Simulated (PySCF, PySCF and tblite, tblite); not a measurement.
# C₉H₁₂: conformers and averaged spectra, part 2 of 2

PySCF and tblite. Atoms count from 0. The steps go on from the part before.

## Step 5: Couplings, conformer 1: B3LYP/6-31G*+pcJ-1

What the job is given:

```
{"job": {"xc": "B3LYP", "basis": {"default": "6-31G*", "H": "pcJ-1"}, "nuclei": ["H", "F", "P", "Si", "B"], "kind": "j"}, "charge": 0, "multiplicity": 1}
C     -2.363922     1.749606     1.977196
C     -1.621798     1.441161     1.087899
C     -0.732459     1.051869     0.044090
C     -0.955611    -0.234381    -0.704260
C     -2.141430    -1.107334    -0.387156
C      0.186705    -0.141022     0.272393
C      1.599463    -0.104536    -0.165534
C      2.006248     0.466537    -1.291989
C      2.559177    -0.770042     0.775731
H     -3.015053     2.036269     2.747529
H     -0.313674     1.886337    -0.507011
H     -0.686570    -0.223839    -1.754106
H     -3.013730    -0.783150    -0.952731
H     -2.383282    -1.053410     0.671758
H     -1.928571    -2.143066    -0.647955
H      0.032552    -0.655776     1.213883
H      3.044330     0.471877    -1.575636
H      1.332081     0.951171    -1.977335
H      3.575918    -0.722770     0.395453
H      2.525966    -0.283284     1.750282
H      2.284740    -1.815271     0.916469
```

The program printed:

```text
coarse grid: 17216 points
cycle   1  E = -350.0611147703  dE =  1.235e+00  |g| = 5.576e-01  |ddm| = 4.458e+00
cycle   2  E = -350.0631714067  dE = -2.057e-03  |g| = 5.549e-01  |ddm| = 1.133e+00
cycle   3  E = -350.1479622079  dE = -8.479e-02  |g| = 5.465e-02  |ddm| = 5.905e-01
cycle   4  E = -350.1483329153  dE = -3.707e-04  |g| = 4.018e-02  |ddm| = 9.209e-02
cycle   5  E = -350.1487098958  dE = -3.770e-04  |g| = 1.433e-02  |ddm| = 4.728e-02
cycle   6  E = -350.1487590448  dE = -4.915e-05  |g| = 4.239e-03  |ddm| = 1.599e-02
cycle   7  E = -350.1487631174  dE = -4.073e-06  |g| = 1.618e-03  |ddm| = 4.657e-03
final grid: 165336 points
cycle   8  E = -350.0789255568  dE = -6.441e-05  |g| = 8.344e-03  |ddm| = 5.124e-02
cycle   9  E = -350.0789133257  dE =  1.223e-05  |g| = 1.082e-02  |ddm| = 1.851e-02
cycle  10  E = -350.0789430216  dE = -2.970e-05  |g| = 2.547e-03  |ddm| = 1.176e-02
cycle  11  E = -350.0789446453  dE = -1.624e-06  |g| = 4.255e-04  |ddm| = 2.537e-03
cycle  12  E = -350.0789446701  dE = -2.481e-08  |g| = 3.000e-04  |ddm| = 6.699e-04
cycle  13  E = -350.0789446930  dE = -2.291e-08  |g| = 5.908e-05  |ddm| = 2.944e-04
cycle  14  E = -350.0789446939  dE = -8.814e-10  |g| = 1.475e-05  |ddm| = 7.626e-05
converged SCF energy = -350.0789446939

Indirect spin-spin couplings (Hz)
  i      j    bonds     total        FC       PSO       DSO        SD
  9 H   10 H    4     -3.693    -3.143     0.960    -1.510         -
  9 H   11 H    5     -0.400     0.020     0.848    -1.268         -
  9 H   12 H    6     -0.261    -0.027     0.293    -0.528         -
  9 H   13 H    6     -0.183    -0.039    -0.091    -0.054         -
  9 H   14 H    6     -0.380    -0.052     0.620    -0.948         -
  9 H   16 H    7     -0.215     0.043     0.490    -0.748         -
  9 H   17 H    7     -0.197     0.044     0.427    -0.668         -
  9 H   18 H    7     -0.254    -0.028     0.440    -0.665         -
 10 H   11 H    3      9.935     9.692    -0.007     0.251         -
 10 H   12 H    4     -0.636    -0.340     0.691    -0.986         -
 10 H   13 H    4     -0.956    -0.472     1.159    -1.643         -
 10 H   15 H    3      4.354     5.022     1.770    -2.439         -
 10 H   17 H    5      0.655    -0.158    -1.705     2.518         -
 10 H   18 H    5     -0.202     0.037     0.557    -0.796         -
 10 H   20 H    5     -0.151     0.180     0.803    -1.133         -
 11 H   12 H    3      3.364     3.448     0.287    -0.371         -
 11 H   13 H    3     12.161    13.021     1.831    -2.691         -
 11 H   14 H    3      2.765     2.879     0.329    -0.442         -
 11 H   15 H    3      4.899     5.647     1.754    -2.501         -
 11 H   16 H    5     -0.199     0.043     0.440    -0.682         -
 11 H   17 H    5      0.616    -0.222    -1.843     2.681         -
 11 H   18 H    5     -0.256     0.000     0.568    -0.824         -
 11 H   19 H    5     -0.150     0.192     0.799    -1.141         -
 12 H   13 H    2    -14.734   -14.309     1.956    -2.382         -
 12 H   14 H    2    -14.068   -13.614     2.155    -2.609         -
 12 H   15 H    4     -0.888    -0.493     0.998    -1.393         -
 12 H   16 H    6     -0.470    -0.189     0.642    -0.922         -
 12 H   17 H    6     -0.272    -0.186     0.252    -0.338         -
 12 H   18 H    6     -0.182     0.085     0.660    -0.927         -
 12 H   19 H    6     -0.353    -0.112     0.628    -0.869         -
 12 H   20 H    6     -0.384    -0.188     0.490    -0.687         -
 13 H   14 H    2    -13.853   -13.399     2.019    -2.473         -
 13 H   15 H    4      0.321    -0.309    -1.256     1.887         -
 13 H   16 H    6     -0.212     0.110     0.710    -1.032         -
 13 H   18 H    6     -0.235    -0.007     0.566    -0.794         -
 14 H   15 H    4     -0.274    -0.314    -0.088     0.129         -
 14 H   16 H    6     -0.262    -0.028     0.482    -0.716         -
 15 H   16 H    4      0.725     1.341     1.144    -1.759         -
 15 H   17 H    4     -0.812    -0.219     1.177    -1.770         -
 15 H   18 H    4      0.392     0.823     1.025    -1.456         -
 15 H   19 H    4      0.205    -0.226    -0.859     1.290         -
 15 H   20 H    4      0.240    -0.218    -0.919     1.376         -
 16 H   17 H    2     -1.400    -0.865     2.658    -3.193         -
 16 H   19 H    4     -3.065    -2.649     0.742    -1.157         -
 16 H   20 H    4     -2.952    -2.525     0.765    -1.193         -
 17 H   18 H    4     -0.190     0.449     0.989    -1.628         -
 17 H   19 H    4     -2.853    -2.249     1.085    -1.688         -
 17 H   20 H    4     -2.660    -2.053     1.091    -1.699         -
 18 H   19 H    2    -13.714   -13.215     2.116    -2.615         -
 18 H   20 H    2    -13.535   -13.034     2.118    -2.619         -
 19 H   20 H    2    -18.648   -18.280     2.121    -2.490         -
```

It took 49 s on 1 thread of INTEL XEON PLATINUM 8581C at 2.10GHz, shared host; peak memory 1.1 GiB.

Key values: HOMO -6.19 eV, LUMO 0.29 eV; dipole 0.66 D.

## Step 6: Averages: properties at KT3/pcSseg-1 in tetrahydrofuran

What the job is given:

```
{"job": {"study": "conf", "smiles": "C#C[C@@H]1[C@H](C)[C@H]1C(=C)C", "search": {"seed": 3055, "n_embed": 60, "ff_keep": 14, "window": 3.0, "nmax": 4, "temps": [250, 273.15, 298.15, 323.15, 373.15], "t_ref": 298.15, "order": 0.001}, "level": {"nmr": {"xc": "KT3", "basis": "pcSseg-1", "solvent": "tetrahydrofuran"}, "sp": {"xc": "B3LYP", "basis": "def2-SVP", "solvent": "tetrahydrofuran"}, "j": {"xc": "B3LYP", "basis": {"default": "6-31G*", "H": "pcJ-1"}, "nuclei": ["H", "F", "P", "Si", "B"]}}, "kind": "conf"}, "charge": 0, "multiplicity": 1}
C     -2.363922     1.749606     1.977196
C     -1.621798     1.441161     1.087899
C     -0.732459     1.051869     0.044090
C     -0.955611    -0.234381    -0.704260
C     -2.141430    -1.107334    -0.387156
C      0.186705    -0.141022     0.272393
C      1.599463    -0.104536    -0.165534
C      2.006248     0.466537    -1.291989
C      2.559177    -0.770042     0.775731
H     -3.015053     2.036269     2.747529
H     -0.313674     1.886337    -0.507011
H     -0.686570    -0.223839    -1.754106
H     -3.013730    -0.783150    -0.952731
H     -2.383282    -1.053410     0.671758
H     -1.928571    -2.143066    -0.647955
H      0.032552    -0.655776     1.213883
H      3.044330     0.471877    -1.575636
H      1.332081     0.951171    -1.977335
H      3.575918    -0.722770     0.395453
H      2.525966    -0.283284     1.750282
H      2.284740    -1.815271     0.916469
```

The program printed:

```text
conformer  sym    E(xTB)   E(DFT)   G(298.15 K)  weight  dipole/D
    1     C1      0.000    0.000    0.000   1.0000    1.018

mean shielding (ppm) by class
class atoms           250 K   273.15 K   298.15 K   323.15 K   373.15 K
  0 C  0            122.275    122.275    122.275    122.275    122.275
  1 C  1             104.52     104.52     104.52     104.52     104.52
  2 C  2            160.628    160.628    160.628    160.628    160.628
  3 C  3            152.811    152.811    152.811    152.811    152.811
  4 C  4            166.968    166.968    166.968    166.968    166.968
  5 C  5            149.263    149.263    149.263    149.263    149.263
  6 C  6             38.914     38.914     38.914     38.914     38.914
  7 C  7              88.67      88.67      88.67      88.67      88.67
  8 C  8             155.96     155.96     155.96     155.96     155.96
  9 H  9             30.083     30.083     30.083     30.083     30.083
 10 H  10             29.96      29.96      29.96      29.96      29.96
 11 H  11            30.375     30.375     30.375     30.375     30.375
 12 H  12,13,14      30.326     30.326     30.326     30.326     30.326
 13 H  15            30.803     30.803     30.803     30.803     30.803
 14 H  16            27.043     27.043     27.043     27.043     27.043
 15 H  17            27.452     27.452     27.452     27.452     27.452
 16 H  18,19,20      29.619     29.619     29.619     29.619     29.619
```

The search (ETKDG and KDG, MMFF94s, GFN2-xTB) embedded 60 structures, kept 2 distinct ones after the force field and 1 after xTB; 1 was carried on (window 3.0 kcal/mol at the search's own energies). Energies: B3LYP/def2-SVP in tetrahydrofuran with D3(BJ).

The conformers at 298 K:

```
no.  group  mirror pair  ΔE xTB  ΔE DFT    ΔG  weight (%)  μ (D)  C2–C5–C6–C8 (°)     A, B, C (GHz)
  1     C1           no    0.00    0.00  0.00       100.0   1.02              142  2.58, 1.02, 0.91
```

Energies in kcal/mol. ΔG holds xTB vibrations and rotation, symmetry numbers and mirror pairs.

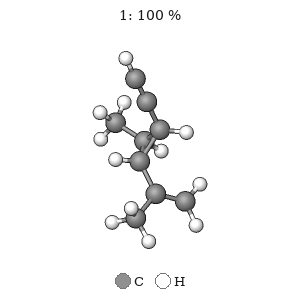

The one conformer.

Shifts against references run at the same level ($^{13}$C TMS 185.4, $^{1}$H TMS 31.74 ppm of shielding), by class of atoms, at 298 K:

```
        atoms                               environment  average
           C6           fully substituted alkene carbon    146.5
           C7                      terminal =CH2 carbon     96.7
           C1                             alkyne carbon     80.9
           C0                    terminal alkyne carbon     63.1
           C5                three-membered-ring carbon     36.1
           C3                three-membered-ring carbon     32.6
           C8                     allylic methyl carbon     29.4
           C2                three-membered-ring carbon     24.8
           C4                             methyl carbon     18.4
          H16        hydrogen on a terminal =CH2 carbon     4.70
          H17        hydrogen on a terminal =CH2 carbon     4.29
H18, H19, H20      hydrogen on an allylic methyl carbon     2.12
          H10  hydrogen on a three-membered-ring carbon     1.78
           H9      hydrogen on a terminal alkyne carbon     1.66
H12, H13, H14               hydrogen on a methyl carbon     1.42
          H11  hydrogen on a three-membered-ring carbon     1.37
          H15  hydrogen on a three-membered-ring carbon     0.94
```

Couplings (Hz, B3LYP/6-31G*+pcJ-1; one pair named for each class), from conformers that hold 100 % of the weight:

```
   pair  bonds  average
H18–H19      2    -15.3
H12–H13      2    -14.2
H16–H17      2     -1.4
H10–H11      3      9.9
H11–H12      3      6.1
H11–H15      3      4.9
H10–H15      3      4.3
 H9–H10      4     -3.7
H16–H18      4     -2.0
H17–H18      4     -1.9
H15–H17      4     -0.8
H15–H16      4      0.7
H10–H12      4     -0.5
```

Effective distances for nuclear Overhauser effects, ⟨r⁻⁶⟩^(−1/6) over all pairs of two classes (Å): H16···H17 1.82; H11···H17 2.35; H10···H17 2.40; H10···H11 2.48; H11···H12 2.64; H15···H18 2.72; H16···H18 2.75; H12···H15 2.85.

## Step 7: What came out

What follows sums up all 2 parts.

| quantity | value |
| --- | --- |
| conformers | 1; the first in weight is no. 1 (C1), 100 % at 298 K |
| root-mean-square dipole | 1.02 D |
| averaged $^{13}$C shifts (KT3/pcSseg-1 in tetrahydrofuran) | 146.5, 96.7, 80.9, 63.1, 36.1, 32.6, 29.4, 24.8, 18.4 ppm |
| averaged $^{1}$H shifts (KT3/pcSseg-1 in tetrahydrofuran) | 4.70, 4.29, 2.12, 1.78, 1.66, 1.42, 1.37, 0.94 ppm |

**Reading.** The search found one conformer in the window, so the averages are its own values.

Hardware used for the timed runs behind this: one thread of Intel Xeon Platinum 8581C. The machines were shared with other jobs.
